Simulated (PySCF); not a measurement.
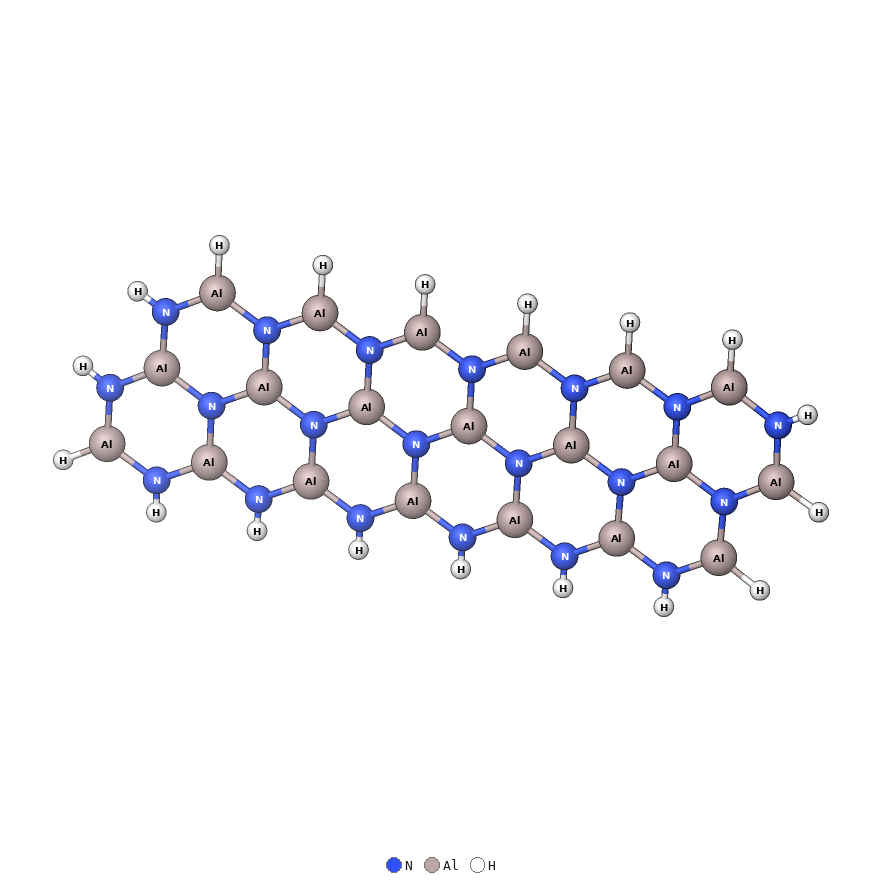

The geometry was computed by an optimisation with GFN2-xTB. No frequency run is at hand to confirm it as a minimum. Level of theory: ωB97X-D/6-31G*, gas phase (PySCF 2.14.0). Excitations: vertical, linear response.

Predict the main results.

The species is Al20H18N20.
- dipole moment: 6.18 D
- HOMO energy (Kohn–Sham orbital): −8.50 eV
- LUMO energy (Kohn–Sham orbital): 0.52 eV
- HOMO–LUMO gap: 9.03 eV
- mean static polarisability: 542.4 bohr³
- lowest vertical singlet excitation: 5.27 eV
- its oscillator strength: 0.000

The geometry is semi-empirical. Around Al such bond lengths and angles can be off by a tenth of an ångström or more and by several degrees, and values that hang on the shape move with them.

Timing: the TDDFT wB97X-D/6-31G* run behind this (58 atoms in its input) needed 7 min on 8 threads of Arm Neoverse V1, with a peak memory of 4.4 GiB. The host was shared with other jobs.
